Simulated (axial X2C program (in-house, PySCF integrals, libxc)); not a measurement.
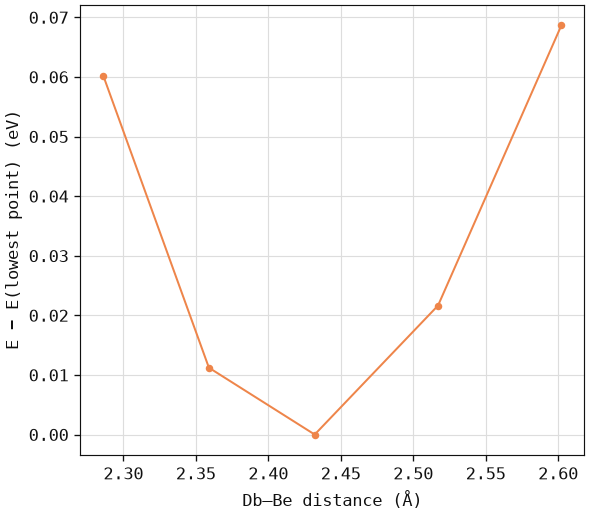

Fig. 1: Energy at 5 bond lengths, for one set of occupations held fixed; the line joins the points. A polynomial of degree 3 through 5 points gives rₑ = 2.421 Å, ωₑ = 411.7 cm⁻¹ and Bₑ = 0.3299 cm⁻¹. The minimum lies 0.08 eV below Db + Be, each computed as one determinant at the same level.

Relativistic diatomic calculation for DbBe

- system: DbBe, single determinant with Ω = 7/2.
- method: PBE0, two-component X2C with atomic mean-field Coulomb and Gaunt terms, Db dyall-cv3z, Be dyall-cv3z (cores contracted) (axial X2C program (in-house, PySCF integrals, libxc))

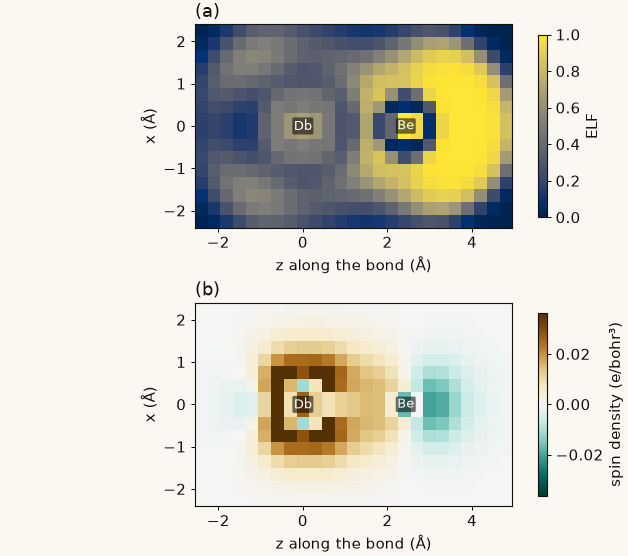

Fig. 2: (a) electron localisation function; (b) spin density, in a plane that holds the axis, at 2.43 Å, on points 0.3 Å apart (one half computed, the other mirrored); the structure near the nuclei is finer than these points.

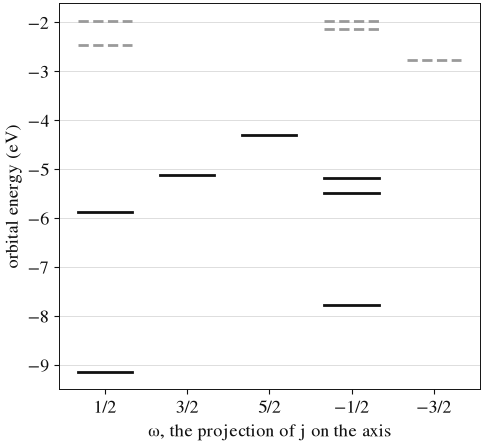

Fig. 3: Orbital energies near the frontier at 2.43 Å, filled (solid) and empty (dashed). The highest filled spinor (5/2; 99 % Db d) lies at −4.32 eV, the lowest empty one (−3/2; 98 % Db d) at −2.78 eV.

These pictures come from the run below.

**Input file**
```
{"zs": [105, 4], "q": 0, "bas": ["dyall-cv3z", "dyall-cv3z"], "levels": ["PBE0", "HF", "TPSSh"], "cc": true, "r0": 2.51, "thr": -1.0, "nmax": 90, "npts": 10, "nst": 2, "ntry": 6}
```

The line is the task of a batch: nuclear charges, charge, bases, the levels to run, a first guess of the distance and further settings. This report covers PBE0 with spin-orbit coupling. The log is that of the reference distance 2.432 Å, started from orbitals converged before.

Launched within a batch (the task file carries these settings):
```bash
python <driver script> task.json out
```

**The program's output**
```
two-component X2C + atomic mean field  PBE0
basis functions 276  fitting functions 1203  grid points 5079
iter        total energy     max residual
   1     -39657.810662591     1.11e-05
   2     -39657.810662593     1.47e-05
converged
one-electron -53661.59714376  Coulomb 14595.17179576  exact exchange -155.30412428  xc functional -478.23118686  nuclear repulsion 91.38751175  atomic mean-field constant -49.23751521
```

**The points of the curve**

```
R (Å)    E (hartree)  dipole (D; origin at the first atom, positive when the second is positive)  highest filled (eV)  lowest empty (eV)
2.286  −39657.808449                                                                       −1.28                −4.36              −2.83
2.359  −39657.810250                                                                       −1.17                −4.34              −2.81
2.432  −39657.810663                                                                       −1.05                −4.32              −2.78
2.517  −39657.809867                                                                       −0.92                −4.29              −2.75
2.602  −39657.808140                                                                       −0.79                −4.27              −2.72
```

**Summary**

- outcome: converged
- bond length rₑ: 2.421 Å
- ωₑ: 411.7 cm⁻¹
- energy at the minimum: −39657.81067 hartree
- depth below the fragments: 0.08 eV
- hardware: 1 thread of AMD EPYC (Zen 5), 24 GiB of memory available, shared host
- wall time: 18 s
- peak memory: 0.62 GiB

**Notes**

Caveats: 5 of the 10 points asked for were kept.
